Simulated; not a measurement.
**Run report: Ni, geometry relaxation (part 1 of 2)**

Ni (1 atom in the cell), computed with DFT, PBE, PAW with the program's default frozen-core files, scalar-relativistic, spin-polarised.

The structure was built on a prototype by a generator; it need not be a known phase. It belongs to a series of runs on one base structure; here: bulk cell relaxed. Figures and captions count atoms from 1; the log counts them from 0 in places.

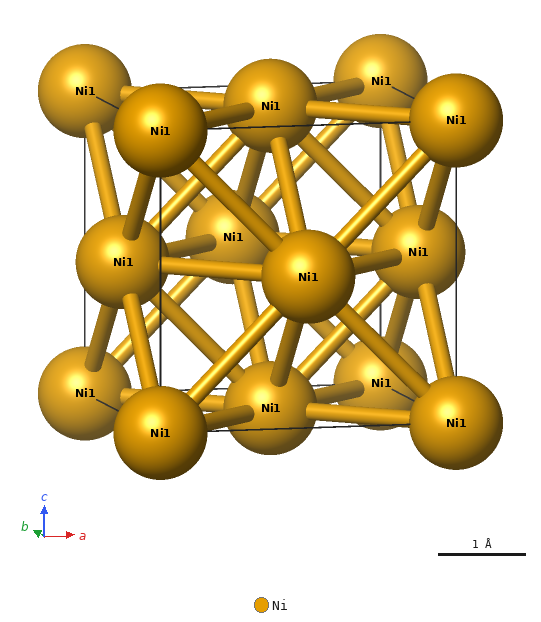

*The input geometry (ball-and-stick view of the cell 4 times as large as that of the calculation, set on its symmetry axes, seen slightly off an axis; atoms are numbered from 1 in the order of the input).*

Near neighbours in the crystal (not all of them lie inside the picture): Ni has 12 Ni at 2.49 Å.

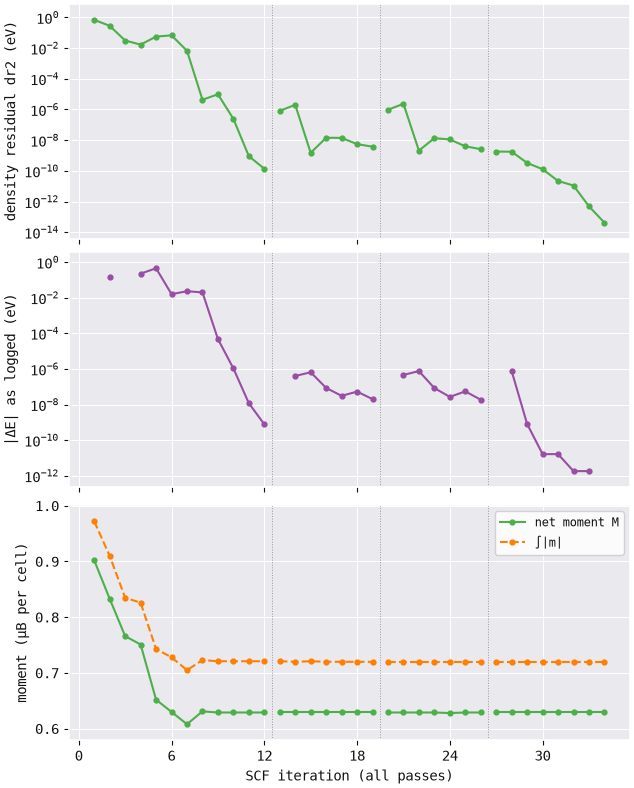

*Convergence of the self-consistent field: density residual dr2, size of the energy change and magnetic moment against the SCF iteration. The dotted lines part the SCF passes of the relaxation: geometry steps, rejected trials and re-solves on a re-selected basis.*

The passes take 12, 7, 7 and 8 iterations. The net moment goes from 0.9 to 0.6 μB per cell.

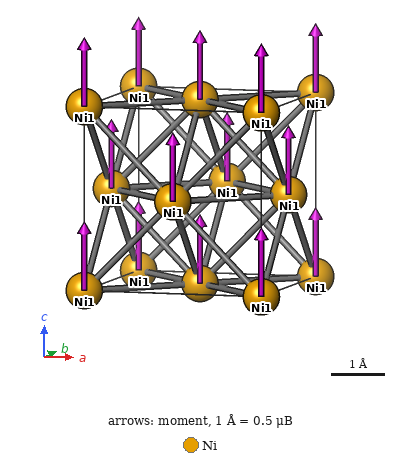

*Magnetic moments of the sites as pink arrows (ball-and-stick view of the cell 4 times as large as that of the calculation, set on its symmetry axes, seen slightly off an axis; atoms are numbered from 1 in the order of the input); small moments hardly show. The run is collinear, so the axis drawn is arbitrary.*

Site moments: Ni1 (0.67 μB). They are counted near the atoms and needn't add up to the moment of the cell.

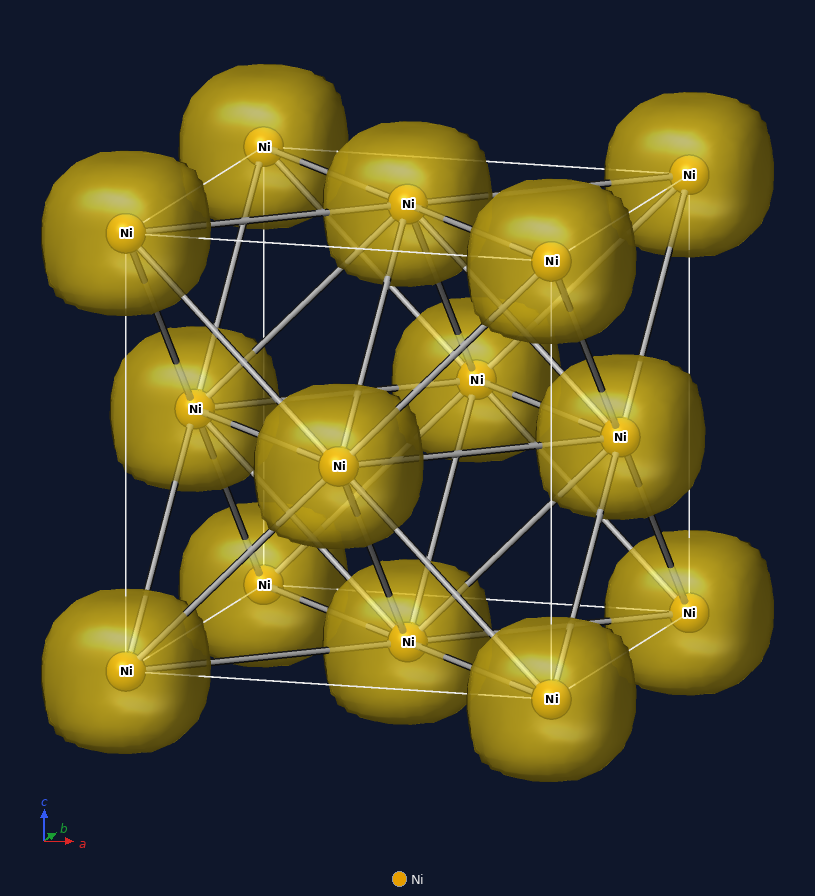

*Isosurfaces of the spin density (up minus down) at +0.1 (yellow) and −0.1 e/Å³ (cyan), seen slightly off an axis. Sticks mark near contacts. The outline is the cell set on symmetry axes.*

The cell of the calculation (1 atoms) carries 0.6 μB net. Only one sign reaches the isovalue. Core electrons are frozen (PAW), so the fields are smoothed inside the atomic spheres.

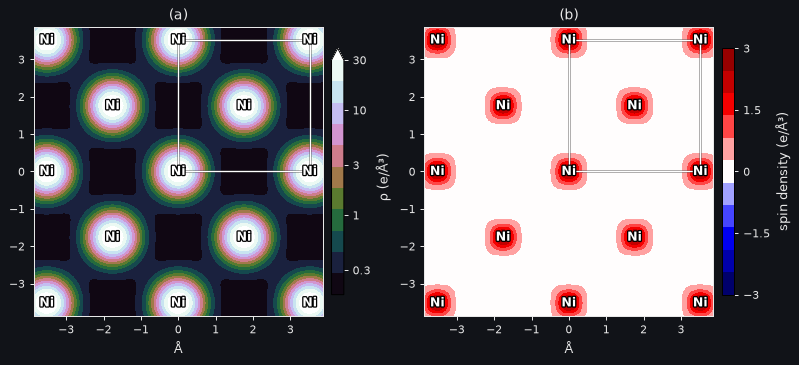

*(a) valence electron density; (b) spin density (up minus down) on the (100) plane of the conventional cell.*

Ni–Ni (2.49 Å): the density is about 0.32 e/Å³ at the midpoint. Away from the nuclei the density in this plane falls to 0.17 e/Å³ at its lowest. The cell of the calculation (1 atoms) carries 0.6 μB net.

These pictures come from the run below.

Input
```yaml
crystal:
  lattice:
    - [0.0, 1.7597012234, 1.7597012234]
    - [1.7597012234, 0.0, 1.7597012234]
    - [1.7597012234, 1.7597012234, 0.0]
  atoms:
    - { symbol: Ni, position: [0.0, 0.0, 0.0], spin: 1.0 }
magnetization:
  spin_polarized: true
kpoints:
  mp_grid: { grid: [21, 21, 21] }
scf:
  occupations: { method: fermi_dirac, width: 0.05 }
hamiltonian:
  xc: pbe
  pseudopotentials: { kind: paw }
output:
  forces: true
  stress: true
  write_density: true
  write_potential: true
  elf: true
  volumetric_format: npy
relax:
  f_tol: 0.005
  max_steps: 40
  cell: {}
```

Launch command:
```bash
dft run input.yaml --threads 3 --pin off --max-ram 9216MiB --backend cpu --events-out ev --progress --plain --runs-dir out
```

The program's output
```
Engine: dft, x86_64-unknown-linux-gnu
Pseudopotentials: kind: paw
Pseudopotential: Ni, paw, valence charge 18, recommended cutoff 420 eV (normal), Ni.paw
Functional definition: PBE
  parameter kappa = 0.804
  parameter beta = 0.06672455060314922
  exchange = pbe_x(kappa = kappa, mu = beta*pi^2/3)
  correlation = pbe_c(beta = beta)
Crystal: 1 atoms, lattice volume = 10.898 Å³
Basis set: ecut = 420 eV, 181 PW (Γ), exchange–correlation on 36×36×36 points (8 copies of the dense FFT grid, shifted against one another)
Bands: 14, of which v1, the nominal top of the filled ones, is band 9 counted from 1 (8 counted from 0)
Symmetry: 48 space group operations
Space group: Fm-3m (ITA 225), of the structure as read, at distance tolerance 2.2e-5 Å
Magnetic group: BNS 225.116 (UNI 1618), of the structure as read, at distance tolerance 2.2e-5 Å
k-points: 286 of 9261
Non-local potential: Ni, projectors of the file, l = 0: 3, l = 1: 2, l = 2: 3, l = 3: 1
PAW form: soft (Blöchl's): semilocal exchange-correlation on the pseudo side does not see the compensation charge
PAW one-centre angular grid: Ni, 590 points (default); XC on 64 Gauss nodes
Initial density: superposition of atomic densities (chi_scale 0.1, normalization cell)
Starting moments: Σ|m| = 1 μB on 1 of 1 site
Initial wavefunctions: pseudopotential atomic-orbital guess
Functional: x = pbe(κ = 0.804, μ = 0.2195149727645171), c = pbe(β = 0.06672455060314922)
SCF iter   1: F=—  HF=-5839.016582 eV  |F-HF|=—  |Δ(HF+E_count)|=         —  Δρ=6.65e-2 (↑3.63e-2 ↓6.65e-2)  dr2=6.90e-1  dr2_m=2.63e-2  M=0.902 μB ∫|m|=0.972 μB  β_m=0.30  ethr=3.10e-3  ⟨swp⟩=5.7  Hψ=42391  notcnv=0
Mixer restart at iter 1: flushing history
preconditioner: auto → none  [metal: Δε(μ)=0.002 eV  Ē_g=15.896 eV  σ=0.050 eV  W_gap=0.01  n_scr=0 (ndim 8)  ℏωp=35.6 eV  f_vac=0.000  D(μ)=1.61/eV (n_scr^D=26)]
SCF iter   2: F=—  HF=-5838.871368 eV  |F-HF|=—  |Δ(HF+E_count)|=   1.45e-1  Δρ=3.90e-2 (↑3.90e-2 ↓3.75e-2)  dr2=2.81e-1  dr2_m=6.36e-3  M=0.833 μB ∫|m|=0.910 μB  β_m=0.24  ethr=3.10e-3  ⟨swp⟩=2.6  Hψ=17023  notcnv=0  defer=193
SCF iter   3: F=—  HF=-5839.041623 eV  |F-HF|=—  |Δ(HF+E_count)|=         —  Δρ=2.66e-2 (↑1.00e-2 ↓2.66e-2)  dr2=3.11e-2  dr2_m=1.99e-2  M=0.766 μB ∫|m|=0.835 μB  β_m=0.24  ethr=1.56e-3  ⟨swp⟩=2.5  Hψ=13704  notcnv=0  defer=193
Mixer restart at iter 3: flushing history
SCF iter   4: F=—  HF=-5839.266152 eV  |F-HF|=—  |Δ(HF+E_count)|=   2.25e-1  Δρ=2.13e-2 (↑7.69e-3 ↓2.13e-2)  dr2=1.68e-2  dr2_m=1.55e-2  M=0.751 μB ∫|m|=0.826 μB  β_m=0.62  ethr=1.73e-4  ⟨swp⟩=2.5  Hψ=13743  notcnv=0  defer=194
SCF iter   5: F=—  HF=-5839.714700 eV  |F-HF|=—  |Δ(HF+E_count)|=   4.49e-1  Δρ=2.66e-2 (↑5.06e-3 ↓2.66e-2)  dr2=5.62e-2  dr2_m=1.52e-2  M=0.652 μB ∫|m|=0.743 μB  β_m=0.49  ethr=9.34e-5  ⟨swp⟩=2.3  Hψ=15785  notcnv=0  defer=198
SCF iter   6: F=-5839.682139 eV  HF=-5839.730603 eV  |F-HF|=4.85e-2  |Δ(HF+E_count)|=   1.59e-2  Δρ=1.87e-2 (↑1.87e-2 ↓1.52e-2)  dr2=6.75e-2  dr2_m=3.31e-4  M=0.630 μB ∫|m|=0.728 μB  β_m=0.57  ethr=9.34e-5  ⟨swp⟩=2.9  Hψ=20241  notcnv=0  defer=241
SCF iter   7: F=-5839.723850 eV  HF=-5839.707540 eV  |F-HF|=1.63e-2  |Δ(HF+E_count)|=   2.31e-2  Δρ=6.03e-3 (↑4.73e-3 ↓6.03e-3)  dr2=6.69e-3  dr2_m=2.14e-4  M=0.608 μB ∫|m|=0.705 μB  β_m=0.72  ethr=9.34e-5  ⟨swp⟩=2.5  Hψ=14125  notcnv=0  defer=255
SCF iter   8: F=-5839.727434 eV  HF=-5839.727402 eV  |F-HF|=3.21e-5  |Δ(HF+E_count)|=   1.99e-2  Δρ=1.07e-3 (↑8.38e-4 ↓1.07e-3)  dr2=4.31e-6  dr2_m=9.03e-5  M=0.631 μB ∫|m|=0.723 μB  β_m=0.86  ethr=3.72e-5  ⟨swp⟩=2.1  Hψ=13772  notcnv=0  defer=255
SCF iter   9: F=-5839.727446 eV  HF=-5839.727450 eV  |F-HF|=3.79e-6  |Δ(HF+E_count)|=   4.79e-5  Δρ=1.98e-4 (↑1.76e-4 ↓1.98e-4)  dr2=9.79e-6  dr2_m=5.43e-8  M=0.629 μB ∫|m|=0.721 μB  β_m=0.91  ethr=2.39e-8  ⟨swp⟩=2.0  Hψ=14981  notcnv=0  defer=255
SCF iter  10: F=-5839.727451 eV  HF=-5839.727451 eV  |F-HF|=1.37e-7  |Δ(HF+E_count)|=   1.07e-6  Δρ=3.76e-5 (↑2.55e-5 ↓3.76e-5)  dr2=2.45e-7  dr2_m=5.68e-9  M=0.629 μB ∫|m|=0.721 μB  β_m=0.94  ethr=2.39e-8  ⟨swp⟩=2.0  Hψ=10330  notcnv=0  defer=255
SCF iter  11: F=-5839.727451 eV  HF=-5839.727451 eV  |F-HF|=4.55e-12  |Δ(HF+E_count)|=   1.19e-8  Δρ=2.96e-6 (↑1.04e-6 ↓2.96e-6)  dr2=9.14e-10  dr2_m=1.47e-10  M=0.629 μB ∫|m|=0.721 μB  β_m=0.97  ethr=1.36e-9  ⟨swp⟩=2.5  Hψ=11069  notcnv=0  defer=255
SCF iter  12: F=-5839.727451 eV  HF=-5839.727451 eV  |F-HF|=1.06e-10  |Δ(HF+E_count)|=  7.75e-10  Δρ=9.95e-7 (↑4.69e-7 ↓9.95e-7)  dr2=1.38e-10  dr2_m=8.75e-12  M=0.629 μB ∫|m|=0.721 μB  ethr=5.08e-12  ⟨swp⟩=4.1  Hψ=37401  notcnv=0
at 1 of the mixer's solves, the last at iteration 5, it left a direction of its history that read negative out of its fit and stepped the other way along it
SCF 1 converged in 12 iterations: F = -5839.727451 eV  dr2 = 1.38e-10
  greatest PAW one-centre occupation: 1.001 electrons in one spin orbital (limit 2), on the Ni atom at site 0 (counted from 0), in its partial waves of l = 1
relax step   1: F+E_penalty+E_count = -5839.72745084 eV  Δ(F+E_penalty+E_count) = +0.000e0 eV  max|allowed force component| = 0.000e0 eV/Å  Δτ_max = 0.0000 Å  P = -0.130 GPa  Ω = 10.898 Å³  (12 SCF iters, dr2 threshold 1.00e-7 eV, accepted)
Crystal: 1 atoms, lattice volume = 10.894 Å³
Initial density: handed on by an earlier stage of this run
Starting moments: Σ|m| = 1 μB on 1 of 1 site; this step starts from the density that it was given
Initial wavefunctions: those handed on with the density
iter 1 solved again at ethr=4.92e-9 eV; its pass at ethr=3.10e-3 eV (dr2=8.86e-7 eV) is discarded
SCF iter   1: F=—  HF=-5839.727454 eV  |F-HF|=—  |Δ(HF+E_count)|=         —  Δρ=6.17e-5 (↑6.17e-5 ↓5.10e-5)  dr2=8.11e-7  dr2_m=7.03e-9  M=0.629 μB ∫|m|=0.721 μB  β_m=0.65  ethr=4.92e-9  ⟨swp⟩=2.3  Hψ=49474  notcnv=0
preconditioner: auto → none  [metal: Δε(μ)=0.003 eV  Ē_g=16.695 eV  σ=0.050 eV  W_gap=0.02  n_scr=0 (ndim 8)  ℏωp=35.6 eV  f_vac=0.000  D(μ)=1.76/eV (n_scr^D=26)]
SCF iter   2: F=—  HF=-5839.727455 eV  |F-HF|=—  |Δ(HF+E_count)|=   4.02e-7  Δρ=1.08e-4 (↑8.18e-5 ↓1.08e-4)  dr2=2.02e-6  dr2_m=2.05e-8  M=0.629 μB ∫|m|=0.720 μB  β_m=0.30  ethr=4.51e-9  ⟨swp⟩=2.1  Hψ=12706  notcnv=0
SCF iter   3: F=—  HF=-5839.727454 eV  |F-HF|=—  |Δ(HF+E_count)|=   6.48e-7  Δρ=1.05e-5 (↑1.05e-5 ↓1.01e-5)  dr2=1.50e-9  dr2_m=9.69e-9  M=0.629 μB ∫|m|=0.721 μB  β_m=0.58  ethr=4.51e-9  ⟨swp⟩=2.1  Hψ=11210  notcnv=0
SCF iter   4: F=—  HF=-5839.727454 eV  |F-HF|=—  |Δ(HF+E_count)|=   8.58e-8  Δρ=1.60e-5 (↑3.12e-6 ↓1.60e-5)  dr2=1.44e-8  dr2_m=7.94e-9  M=0.629 μB ∫|m|=0.720 μB  β_m=0.58  ethr=8.36e-12  ⟨swp⟩=2.0  Hψ=13388  notcnv=0
SCF iter   5: F=—  HF=-5839.727454 eV  |F-HF|=—  |Δ(HF+E_count)|=   3.08e-8  Δρ=1.35e-5 (↑3.47e-6 ↓1.35e-5)  dr2=1.41e-8  dr2_m=4.92e-9  M=0.629 μB ∫|m|=0.720 μB  β_m=0.53  ethr=8.36e-12  ⟨swp⟩=3.4  Hψ=17086  notcnv=0
SCF iter   6: F=—  HF=-5839.727454 eV  |F-HF|=—  |Δ(HF+E_count)|=   5.32e-8  Δρ=7.91e-6 (↑2.11e-6 ↓7.91e-6)  dr2=5.55e-9  dr2_m=1.37e-9  M=0.629 μB ∫|m|=0.720 μB  β_m=0.76  ethr=8.36e-12  ⟨swp⟩=2.0  Hψ=13306  notcnv=0
SCF iter   7: F=-5839.727454 eV  HF=-5839.727454 eV  |F-HF|=2.76e-9  |Δ(HF+E_count)|=   2.02e-8  Δρ=5.72e-6 (↑2.00e-6 ↓5.72e-6)  dr2=3.76e-9  dr2_m=4.27e-10  M=0.629 μB ∫|m|=0.720 μB  ethr=8.36e-12  ⟨swp⟩=4.0  Hψ=39353  notcnv=0
SCF 2 converged in 7 iterations: F = -5839.727454 eV  dr2 = 3.76e-9
relax step   2: F+E_penalty+E_count = -5839.72745426 eV  Δ(F+E_penalty+E_count) = -3.426e-6 eV  max|allowed force component| = 0.000e0 eV/Å  Δτ_max = 0.0000 Å  P = -0.067 GPa  Ω = 10.894 Å³  energy of the carried Pulay correction = +1.266e-6 eV  (7 SCF iters, dr2 threshold 4.22e-8 eV, accepted)
```

Time and hardware: a run of the calculation behind this took 16 s of wall time on 3 threads of Arm Neoverse V1, with a peak memory of 0.38 GiB. The host was shared with other jobs. The program was a development build.
